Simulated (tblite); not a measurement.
## Run report: CHO3 (charge −1), molecular dynamics

- system: CHO3, charge −1, SMILES O=C([O-])O
- method: GFN2-xTB Langevin dynamics, gas phase (tblite 0.8.0)

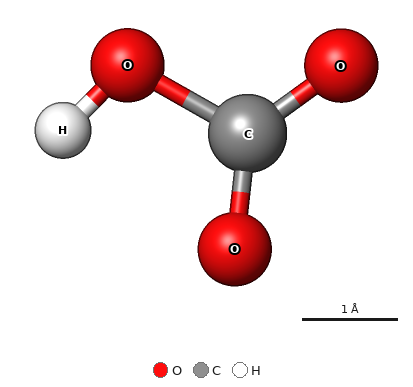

**Figure 1.** The structure as given in the input (ball-and-stick view, seen on its broad side).

Input:
```
{"job": {"dt": 1.5, "steps": 8000, "equilibration": 400, "friction": 0.005, "h_mass": 4.0, "temperature": 800, "xc": "GFN2-xTB", "basis": "xTB", "kind": "md"}, "charge": -1, "multiplicity": 1}
O     -0.401912     1.165839    -0.473173
C     -0.458891    -0.004017    -0.100109
O     -1.384032    -0.793228    -0.018647
O      0.827349    -0.541229     0.323375
H      1.451973     0.184045     0.205125
```

The first line tells a small driver script what to run in tblite; the rest is the geometry in Å.

Command:
```bash
OMP_NUM_THREADS=1 python <driver script> task.json out
```

Output:
```
t/fs     T/K   E - E0/eV
     0.0    868.2     0.0000
   525.0    384.8     0.8153
  1050.0    689.0     0.2806
  1575.0    686.2     0.4414
  2100.0    428.4     0.2158
  2625.0   1142.6     0.6146
  3150.0    784.5     0.0786
  3675.0    703.7     0.4961
  4200.0   1151.8     0.1942
  4725.0    394.4     0.2893
  5250.0    717.3     0.2439
  5775.0    420.8     0.3235
  6300.0    538.0     0.1365
  6825.0    833.3     0.3098
  7350.0    989.9     0.3718
  7875.0    858.8     0.1940
  8400.0    543.5     0.4629
  8925.0   1293.4     0.1738
  9450.0    608.6     0.1986
  9975.0    639.7     0.1841
 10500.0   1517.7     0.1155
 11025.0    654.7     0.2661
 11550.0   1257.1     0.3534
 12075.0    606.1     0.3776
 12600.0    907.5     0.2876
```

Trajectory as extended XYZ (Å, eV, eV/Å), 18 of the 25 frames kept, from step=0 to step=8400:
```
5
Properties=species:S:1:pos:R:3:forces:R:3 step=0 time_fs=0.0 energy=-411.02661 temperature=868.2
O    -0.4019    1.1658   -0.4732    0.0000   0.0000   0.0000
C    -0.4589   -0.0040   -0.1001    0.0010   0.0000   0.0010
O    -1.3840   -0.7932   -0.0186    0.0000   0.0000   0.0000
O     0.8273   -0.5412    0.3234   -0.0010  -0.0010   0.0000
H     1.4520    0.1840    0.2051    0.0000   0.0010   0.0000
5
Properties=species:S:1:pos:R:3:forces:R:3 step=350 time_fs=525.0 energy=-410.21129 temperature=384.8
O     0.3172    3.1599   -0.7673   -3.8110  -4.0240   0.5940
C    -0.6252    2.2351   -0.5967    5.1090   3.5240   0.5160
O    -1.8049    2.2965   -0.7819   -1.0910  -0.3200  -0.1190
O    -0.0445    0.9740   -0.0355    0.8140   0.7070  -2.3420
H    -0.2247    0.6105    0.8012   -1.0210   0.1130   1.3510
5
Properties=species:S:1:pos:R:3:forces:R:3 step=1050 time_fs=1575.0 energy=-410.58525 temperature=686.2
O     2.0447    0.5348    1.3747   -1.4070   1.6060  -0.8250
C     1.2196    1.2615    0.8270    1.9670   0.2460  -1.0210
O     0.0408    1.2827    0.6028   -0.7360  -0.2550   0.4960
O     1.9230    2.4932   -0.0057    1.7030  -2.1650   1.7090
H     1.4097    3.1551   -0.4119   -1.5270   0.5680  -0.3590
5
Properties=species:S:1:pos:R:3:forces:R:3 step=1400 time_fs=2100.0 energy=-410.81078 temperature=428.4
O     1.7359    0.6732    0.8847    0.1080   0.7970   0.4430
C     1.2681    1.5190    0.1276   -0.3690  -1.8720   0.4180
O     1.4621    1.6465   -1.0689    0.2840   0.7100  -0.9840
O     0.1433    2.2830    0.6248   -0.7840   0.2270  -1.4910
H    -0.3572    2.4202   -0.2430    0.7600   0.1370   1.6140
5
Properties=species:S:1:pos:R:3:forces:R:3 step=2100 time_fs=3150.0 energy=-410.94801 temperature=784.5
O     2.7652    2.4634   -0.8328    0.2040  -0.9360  -1.7890
C     2.6179    3.1544    0.1269    0.8000   0.4170   1.2630
O     1.6494    3.4548    0.7930   -0.6460   0.4420   0.5260
O     3.9108    3.6774    0.6824   -0.2650  -0.2750  -0.5910
H     3.6821    3.9340    1.5670   -0.0930   0.3520   0.5910
5
Properties=species:S:1:pos:R:3:forces:R:3 step=2450 time_fs=3675.0 energy=-410.53049 temperature=703.7
O     3.3826    2.8829    0.5366   -0.4510  -0.1000  -0.9420
C     2.9497    3.5062    1.4710    2.4970  -1.4360   0.7240
O     2.2600    4.4622    1.6512   -1.0380   0.7880   0.5600
O     3.6906    2.9218    2.7554    2.2080  -0.7690  -5.1320
H     3.2153    3.1180    3.4593   -3.2160   1.5170   4.7900
5
Properties=species:S:1:pos:R:3:forces:R:3 step=2800 time_fs=4200.0 energy=-410.83240 temperature=1151.8
O     2.0270    5.8893    2.6878    1.2460   1.0200   0.0740
C     2.9551    6.3407    3.3713   -0.6670   1.0400   0.2650
O     3.5829    7.4407    3.3951   -1.1690  -2.7350  -0.1140
O     3.2245    5.3977    4.4683   -0.8250  -0.1340  -1.2650
H     3.9099    5.7341    4.9949    1.4140   0.8080   1.0400
5
Properties=species:S:1:pos:R:3:forces:R:3 step=3500 time_fs=5250.0 energy=-410.78271 temperature=717.3
O     4.5926    8.1478    5.4640   -0.2970  -0.3040  -0.9510
C     5.0812    7.7153    4.4132    1.0880   2.3860   3.9460
O     4.7659    6.8779    3.6440   -0.8650  -2.0620  -2.4590
O     6.4136    8.3182    4.2509   -1.2340   1.3290   1.8620
H     6.8692    7.9495    3.5550    1.3080  -1.3490  -2.3990
5
Properties=species:S:1:pos:R:3:forces:R:3 step=3850 time_fs=5775.0 energy=-410.70309 temperature=420.8
O     3.5069    7.0433    6.6799    0.8310   0.1990   0.2500
C     3.8499    6.9588    5.5129    0.0360   1.1850   1.5150
O     3.2314    6.5117    4.5917   -0.0480  -0.7940  -1.9790
O     5.1939    7.6398    5.1828   -0.2830  -1.0760   0.1010
H     5.7632    6.9455    4.8004   -0.5370   0.4860   0.1120
5
Properties=species:S:1:pos:R:3:forces:R:3 step=4550 time_fs=6825.0 energy=-410.71681 temperature=833.3
O     2.5873    6.5697    3.1413    2.3660   0.8460   0.0290
C     3.7399    7.0484    3.2489   -1.7110  -0.4420   0.1250
O     4.8295    6.5733    3.5350   -0.5080  -0.1050  -0.1870
O     3.7890    8.5544    3.0961   -0.3170  -0.5420  -0.0410
H     3.9361    8.8230    4.0014    0.1690   0.2440   0.0740
5
Properties=species:S:1:pos:R:3:forces:R:3 step=4900 time_fs=7350.0 energy=-410.65484 temperature=989.9
O     3.6151    8.5164    3.2555    0.8510   1.2890   0.1890
C     3.4111    8.4178    4.4686   -1.6310  -2.9540  -2.1760
O     2.6081    8.9191    5.2072    0.1400   1.3770   1.1880
O     3.8103    7.0474    4.8873    0.4380   0.4230   1.2270
H     4.3064    6.6881    4.1575    0.2020  -0.1350  -0.4270
5
Properties=species:S:1:pos:R:3:forces:R:3 step=5600 time_fs=8400.0 energy=-410.56368 temperature=543.5
O     1.4530    5.7051    5.5165   -0.9200  -0.2640  -0.8130
C     1.8311    6.8636    5.3589    1.6200  -0.8520   1.1250
O     2.5303    7.4833    6.1534   -0.3010   0.9680  -0.1040
O     1.6490    7.4725    4.0839    0.5880   4.8400   4.1340
H     1.5452    6.8647    3.4760   -0.9860  -4.6920  -4.3430
5
Properties=species:S:1:pos:R:3:forces:R:3 step=5950 time_fs=8925.0 energy=-410.85283 temperature=1293.4
O    -0.0395    5.5329    6.4066    0.9900   1.1220  -0.5880
C     0.4697    6.2103    5.4973   -0.7610  -1.1130  -0.0810
O     1.3435    7.0626    5.3983   -1.0410  -0.8870   0.2640
O    -0.1621    5.8244    4.1691    1.5240   2.0080  -0.2860
H    -0.6786    5.0470    4.1805   -0.7120  -1.1300   0.6920
5
Properties=species:S:1:pos:R:3:forces:R:3 step=6300 time_fs=9450.0 energy=-410.82803 temperature=608.6
O    -0.9196    6.8364    6.5479   -0.3980  -0.5810  -1.0860
C    -0.9459    6.2972    5.4183    3.2160   0.4490   4.1890
O    -1.6572    6.3846    4.4967   -2.2090   0.0070  -2.9410
O     0.2842    5.4321    5.2652   -0.1800   0.1990   1.4890
H     0.6408    5.4624    6.2079   -0.4300  -0.0740  -1.6520
5
Properties=species:S:1:pos:R:3:forces:R:3 step=7000 time_fs=10500.0 energy=-410.91114 temperature=1517.7
O     0.7004    6.6668    9.3615   -1.0970  -0.6620   0.4440
C    -0.3894    6.0418    9.2990    3.4860   0.6410  -0.0590
O    -1.3849    6.3179    8.7024   -2.1190   0.4080  -0.7520
O    -0.3611    4.7551    9.8976   -0.0200  -0.6870   0.7900
H     0.4461    4.6418   10.4332   -0.2500   0.3000  -0.4230
5
Properties=species:S:1:pos:R:3:forces:R:3 step=7350 time_fs=11025.0 energy=-410.76047 temperature=654.7
O    -1.9328    3.6453   13.0726   -1.5290  -0.1840   0.8350
C    -1.4347    4.2162   12.1356    1.6490   2.2520  -1.2770
O    -1.6145    5.3128   11.5398    0.2750  -3.0250   1.2910
O    -0.1781    3.4887   11.7425   -0.1730   2.4880  -2.1430
H    -0.0471    2.7025   12.2098   -0.2230  -1.5320   1.2940
5
Properties=species:S:1:pos:R:3:forces:R:3 step=8050 time_fs=12075.0 energy=-410.64898 temperature=606.1
O    -5.6791    0.0925   12.5279    2.2310   1.4320   1.1480
C    -4.8669    1.0493   12.6590   -1.2250  -4.2460  -2.5250
O    -5.0912    2.2142   12.5242    0.2720   2.4070   0.7300
O    -3.3762    0.6723   12.5387   -2.0070  -0.6230   0.6730
H    -3.0016    1.5310   12.5848    0.7300   1.0310  -0.0260
5
Properties=species:S:1:pos:R:3:forces:R:3 step=8400 time_fs=12600.0 energy=-410.73905 temperature=907.5
O    -3.7246   -0.0667   12.8389   -2.0860   2.3580  -0.7830
C    -4.2651    1.0087   12.4763    1.1700  -1.4480   2.5320
O    -3.9019    1.8633   11.7017   -0.2150   0.2350  -0.8560
O    -5.4746    1.5292   13.3470    1.2210  -1.7050  -0.5760
H    -5.7701    2.2886   12.8634   -0.0900   0.5600  -0.3170
```

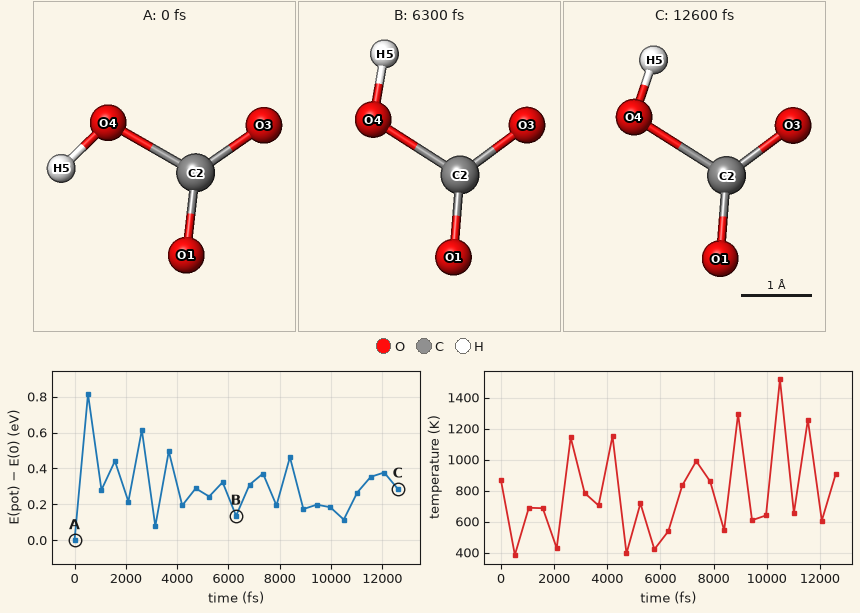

**Figure 2.** Frames of the molecular dynamics (ball-and-stick, seen at a tilt) above the curves, on which the letters mark them. The trajectory kept here has 25 frames over 12600 fs. The temperature starts at 868 K, ranges from 385 to 1518 K and averages 865 K over the second half. The potential energy ends 0.288 eV above its first value. After an unweighted best fit of the last frame on the first, the root-mean-square displacement is 0.64 Å, and H5 has moved furthest (1.04 Å).

Summary:

- outcome: finished
- mean temperature over the second half: 865 K
- trajectory: 25 frames kept, 12600 fs
- hardware: 1 CPU thread, shared host
- wall time: 23 s
- peak memory: 0.34 GiB

Hardware used: one thread of AMD EPYC 7B13. The machine was shared with other jobs.
